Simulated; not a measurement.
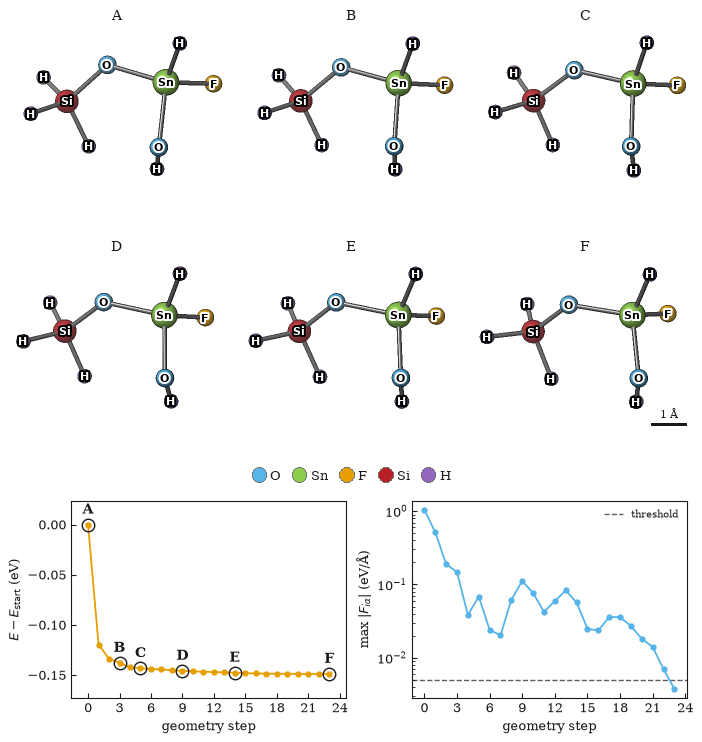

Frames of a relaxation of SnSiH₅O₂F, marked on the history of the run. The picture is a ball-and-stick view, seen from a free direction.

The start comes from PBE-D4/def2-SVP.

The calculation used RKS PBE0-D4/def2-TZVP.

Input
```yaml
crystal:
  periodic: [false, false, false]
  atoms:
    - {symbol: O, position_ang: [-1.207201, -1.254558, 1.324966]}
    - {symbol: Sn, position_ang: [0.644807, -1.339732, 0.599510]}
    - {symbol: F, position_ang: [0.607406, -2.550769, -0.934482]}
    - {symbol: O, position_ang: [1.082388, 0.437729, -0.183346]}
    - {symbol: Si, position_ang: [-0.001283, 1.630075, -0.669646]}
    - {symbol: H, position_ang: [-1.842282, -1.140260, 0.589369]}
    - {symbol: H, position_ang: [1.792289, -1.832402, 1.763730]}
    - {symbol: H, position_ang: [-1.281583, 1.025619, -1.199617]}
    - {symbol: H, position_ang: [-0.356636, 2.541828, 0.474931]}
    - {symbol: H, position_ang: [0.645296, 2.431270, -1.762415]}
basis:
  gaussian: {orbitals: def2-TZVP}
hamiltonian: {xc: pbe0, dispersion: d4}
relax: {f_tol: 0.005, max_steps: 150}
```

Run as
```bash
dft run in.yaml --threads 4 --pin off --events-out ev --progress --plain --max-ram 10444MiB
```

What happens along the run?

The atom that moves furthest after the best rigid fit is H9 (0.54 Å). Largest moves by element: H 0.54 Å, O 0.51 Å, F 0.44 Å, Sn 0.08 Å, Si 0.06 Å. Among the contacts that change: Sn2–O4 1.991 → 1.933 Å, O1–Sn2 1.991 → 1.937 Å, O4–Si5 1.683 → 1.640 Å, Sn2–F3 1.955 → 1.912 Å. Among the angles between lasting bonds that change: Sn2–O4–Si5 127.2° → 134.9°, Sn2–O1–H6 109.6° → 113.4°, O4–Si5–H10 108.1° → 110.3°. Among other motions, groups turn about O4–Si5 by about 45°, Sn2–O4 by about 35°. Over 23 geometry steps the energy falls by 0.149 eV. The largest force component goes from 1 to 0.0038 eV/Å. From step 0 to 3: H6 moves most (0.14 Å), energy −0.138 eV. From step 3 to 5: H6 moves most (0.16 Å), energy −0.005 eV. From step 5 to 9: H9 moves most (0.16 Å), energy −0.003 eV. From step 9 to 14: F3 moves most (0.12 Å), energy −0.002 eV. From step 14 to 23: H atoms move most (0.16 Å), energy −0.001 eV.

The PBE0-D4/def2-TZVP relaxation behind this (10 atoms in its input) took 1.7 min of wall time on 4 threads of Arm Neoverse V1. The host was shared, so the time is rough. The program was a development build.
